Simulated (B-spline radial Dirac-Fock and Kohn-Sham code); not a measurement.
The ion Ac³⁺ in the configuration [Rn], inside a Watson sphere of charge −3 and radius 2.4 Å that stands in for a crystal. Method: independent-particle rates on relativistic LDA orbitals of the hole state (multipoles to L = 3), energies from Dirac–Fock ΔSCF (computed with a radial B-spline solver). Widths ruled by Coster–Kronig decay come out up to twice the measured ones in this model.

Predict the main features of the following plot. X-ray emission lines that fill an L1 (2s) hole, as sticks.

The strongest line is L1-M2 (Lβ4) at 15.190 keV with 34.4 % of the photons, then L1-M3 (Lβ3) at 15.930 keV (32 %), L1-N3 (Lγ3) at 18.922 keV (9.7 %), L1-N2 (Lγ2) at 18.731 keV (9.1 %), L1-L3 at 3.9820 keV (4.6 %). The hole has a width of 15.5 eV and a fluorescence yield of 0.134.

The computed plot:

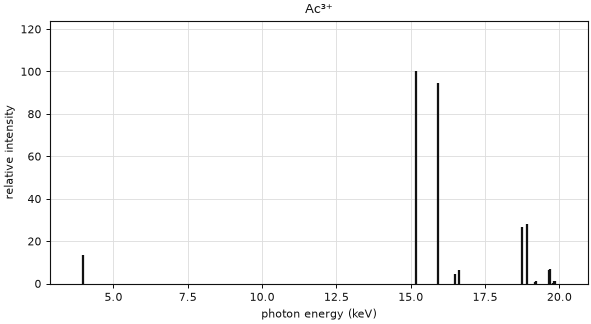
